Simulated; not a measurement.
C2H5ClF2SSi: several calculations on one system

### Relaxation

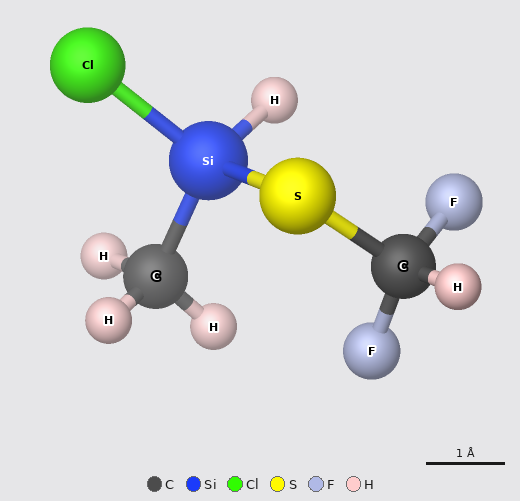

Starting structure of C2H5ClF2SSi. The picture is a ball-and-stick view, seen at a tilt.

The run was meant to prepare an end point of a later path (torsion) calculation, from a guessed geometry; whether the relaxed structure still is that end point isn't judged here.

Theory: RKS B3LYP-D4/6-31G.

Input file:
```yaml
crystal:
  periodic: [false, false, false]
  atoms:
    - { symbol: C, position_ang: [-1.6168, 0.3091, 0.3018] }
    - { symbol: Si, position_ang: [-0.0222, 0.3577, 1.1102] }
    - { symbol: Cl, position_ang: [-0.3163, 0.1501, 3.1198] }
    - { symbol: S, position_ang: [1.2524, -1.2541, 0.424] }
    - { symbol: C, position_ang: [1.5004, -0.7559, -1.27] }
    - { symbol: F, position_ang: [0.3406, -0.6333, -1.9527] }
    - { symbol: F, position_ang: [2.1073, 0.4771, -1.2783] }
    - { symbol: H, position_ang: [-2.1403, -0.5864, 0.4163] }
    - { symbol: H, position_ang: [-1.577, 0.5543, -0.7433] }
    - { symbol: H, position_ang: [-2.3121, 1.1355, 0.724] }
    - { symbol: H, position_ang: [0.6884, 1.6423, 0.9283] }
    - { symbol: H, position_ang: [2.1724, -1.4514, -1.7461] }
basis:
  gaussian: { orbitals: "6-31G" }
hamiltonian:
  xc: b3lyp
  dispersion: d4
relax:
  f_tol: 0.015
  max_steps: 40
```

Command:
```bash
dft run input.yaml --threads 1 --pin off --max-ram 2048MiB --backend cpu --events-out ev --progress --plain --runs-dir out
```

**What does the optimiser find from here?**

The energy falls by 72.0 kJ/mol in 17 geometry steps. Largest force component: 3 eV/Å at the start, 0.014 eV/Å at the end. F7 moves most after the best rigid fit: 0.75 Å. Largest moves by element: F 0.75 Å, H 0.44 Å, Cl 0.36 Å, S 0.32 Å, C 0.23 Å, Si 0.17 Å. Near-neighbour distances that change, for instance: Si2–Cl3 2.042 → 2.192 Å, Si2–S4 2.166 → 2.274 Å, C1–Si2 1.788 → 1.892 Å, S4–C5 1.783 → 1.859 Å. Bond angles that change, for instance: H9–C1–H10 102.3° → 109.5°, Cl3–Si2–S4 108.7° → 103.3°, Si2–C1–H8 114.9° → 110.3°. Among other motions, groups turn about Si2–S4 by about 25°. The run took roughly 60 core-seconds on a shared host.

History of the run:

```tsv
step	E − E(0), kJ/mol	largest force component, eV/Å
0	0.00	3.0345
1	-60.39	1.4352
2	-68.16	0.3358
3	-69.13	0.1312
4	-69.36	0.0375
5	-69.52	0.0399
6	-69.71	0.3205
7	-70.18	0.1614
8	-70.78	0.0879
9	-71.16	0.3282
10	-71.57	0.1197
11	-71.75	0.0567
12	-71.88	0.0342
13	-71.92	0.0695
14	-71.98	0.0484
15	-71.99	0.0212
16	-72.01	0.0083
17	-72.01	0.0140
```

The structure at the end:

```xyz
12

C    -1.5184    0.4608    0.1667
Si    0.0524    0.4538    1.2218
Cl   -0.4451   -0.1443    3.2713
S     1.5260   -1.1451    0.5547
C     1.3908   -0.8213   -1.2712
F     0.1736   -1.2941   -1.7947
F     1.4045    0.5731   -1.5318
H    -1.9826   -0.5285    0.1719
H    -1.2715    0.7255   -0.8649
H    -2.2267    1.1913    0.5712
H     0.7579    1.7639    1.3413
H     2.2159   -1.2900   -1.8023
```

The end point in the same view:

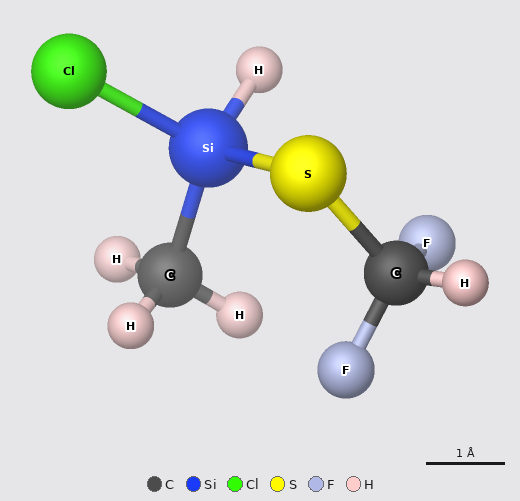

### Relaxation

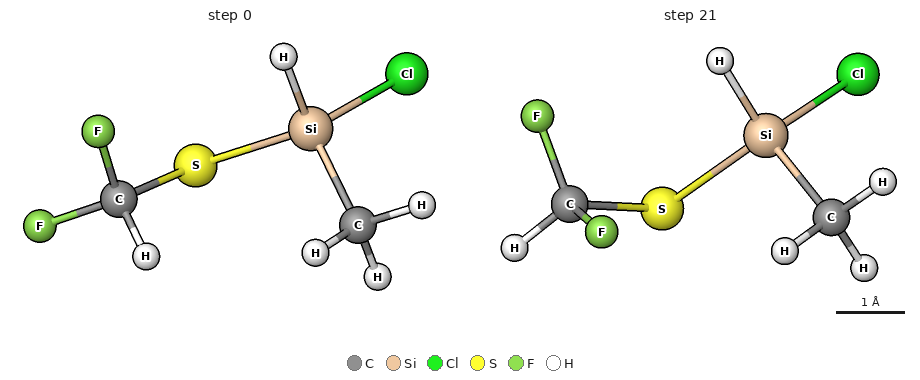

The structure of C₂H₅ClF₂SSi before (left) and after (right) a relaxation, at one scale.

A ball-and-stick model, seen from a free direction.

The run was meant to prepare an end point of a later path (torsion) calculation, from a guessed geometry; whether the relaxed structure still is that end point isn't judged here.

These are results of RKS B3LYP-D4/6-31G, not measurements.

The input:
```yaml
crystal:
  periodic: [false, false, false]
  atoms:
    - { symbol: C, position_ang: [-1.6168, 0.3091, 0.3018] }
    - { symbol: Si, position_ang: [-0.0222, 0.3577, 1.1102] }
    - { symbol: Cl, position_ang: [-0.3163, 0.1501, 3.1198] }
    - { symbol: S, position_ang: [1.2524, -1.2541, 0.424] }
    - { symbol: C, position_ang: [1.5004, -0.7559, -1.27] }
    - { symbol: F, position_ang: [2.12478, 0.43786, -1.37647] }
    - { symbol: F, position_ang: [2.30054, -1.68767, -1.88666] }
    - { symbol: H, position_ang: [-2.1403, -0.5864, 0.4163] }
    - { symbol: H, position_ang: [-1.577, 0.5543, -0.7433] }
    - { symbol: H, position_ang: [-2.3121, 1.1355, 0.724] }
    - { symbol: H, position_ang: [0.6884, 1.6423, 0.9283] }
    - { symbol: H, position_ang: [0.55029, -0.7564, -1.77918] }
basis:
  gaussian: { orbitals: "6-31G" }
hamiltonian:
  xc: b3lyp
  dispersion: d4
relax:
  f_tol: 0.015
  max_steps: 40
```

Launched with:
```bash
dft run input.yaml --threads 1 --pin off --max-ram 2048MiB --backend cpu --events-out ev --progress --plain --runs-dir out
```

What changed between the two?

The atom that moves furthest after the best rigid fit is F7 (1.84 Å). By element the largest moves are F 1.84 Å, H 1.66 Å, S 0.65 Å, C 0.32 Å, Cl 0.31 Å, Si 0.13 Å. Some distances before and after: Si2–Cl3 2.042 → 2.191 Å, Si2–S4 2.166 → 2.272 Å, C1–Si2 1.788 → 1.891 Å, S4–C5 1.783 → 1.861 Å. Among the angles between lasting bonds that change: H9–C1–H10 102.3° → 109.4°, Si2–C1–H9 113.6° → 108.8°, Si2–C1–H8 114.9° → 110.4°. Among other motions, groups turn about S4–C5 by about 110°, Si2–S4 by about 20°. After 21 geometry steps the energy has fallen by 21.3 kcal/mol. Largest force component: 3 eV/Å at the start, 0.0073 eV/Å at the end. The run took of the order of 80 core-seconds on a shared host.

### Path

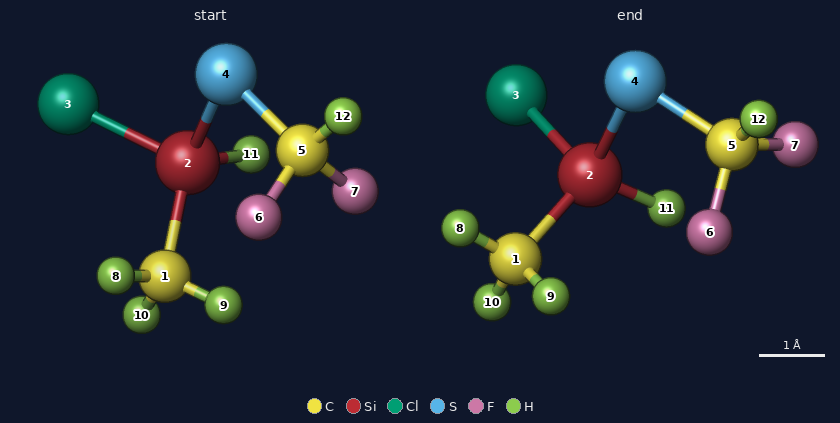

The two relaxed end points of a path for C$_{2}$H$_{5}$ClF$_{2}$SSi. Style: ball-and-stick. Shown from a free direction.

Theory: RKS B3LYP-D4/6-31G.

Settings: 7 movable images; climbing image; force threshold 0.05 eV/Å; iteration limit 38.

Start:
```xyz
12

C    -1.5162    0.4668    0.1700
Si    0.0556    0.4494    1.2233
Cl   -0.4422   -0.1535    3.2713
S     1.5217   -1.1534    0.5491
C     1.3860   -0.8228   -1.2755
F     0.1662   -1.2886   -1.7993
F     1.4053    0.5723   -1.5314
H    -1.9846   -0.5206    0.1723
H    -1.2693    0.7339   -0.8610
H    -2.2209    1.1988    0.5777
H     0.7668    1.7561    1.3465
H     2.2084   -1.2933   -1.8091
```

End:
```xyz
12

C    -1.8659    0.3212    0.3581
Si   -0.0902    0.3751    1.0070
Cl   -0.1376    0.2262    3.1923
S     1.0772   -1.4533    0.3321
C     1.6830   -0.7246   -1.2690
F     0.6100   -0.1145   -1.9693
F     2.6263    0.2913   -1.0523
H    -2.3657   -0.5918    0.6922
H    -1.8426    0.3319   -0.7359
H    -2.4300    1.1868    0.7187
H     0.6927    1.5945    0.6569
H     2.1197   -1.4978   -1.8968
```

What barrier does the band find between them, and by what path?

Forward barrier 0.73 kcal/mol, backward barrier 0.19 kcal/mol, with image 5 at the top; the reaction energy is +0.55 kcal/mol. The motion is a rotation about the S4–C5 bond by about 25°, with a turn of about 45° about Si2–S4. No bond forms or breaks between the ends. The band converged in 13 iterations, with a climbing image at the top.

Energies of the converged images:

| image | path (Å) | E (kcal/mol) |
| --- | --- | --- |
| 0 | 0.00 | 0.00 |
| 1 | 0.36 | 0.05 |
| 2 | 0.71 | 0.20 |
| 3 | 1.07 | 0.44 |
| 4 | 1.43 | 0.65 |
| 5 | 1.78 | 0.73 |
| 6 | 2.05 | 0.69 |
| 7 | 2.31 | 0.61 |
| 8 | 2.58 | 0.55 |

The geometry at the top of the path:

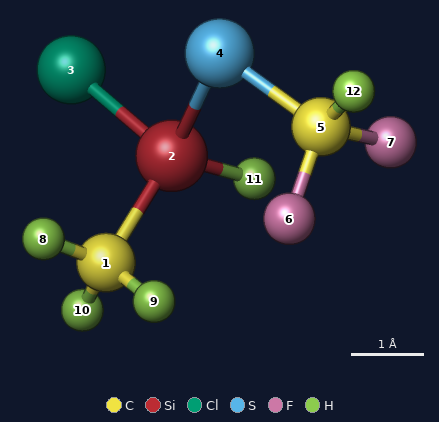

The run took about 5 core-minutes on a shared host.
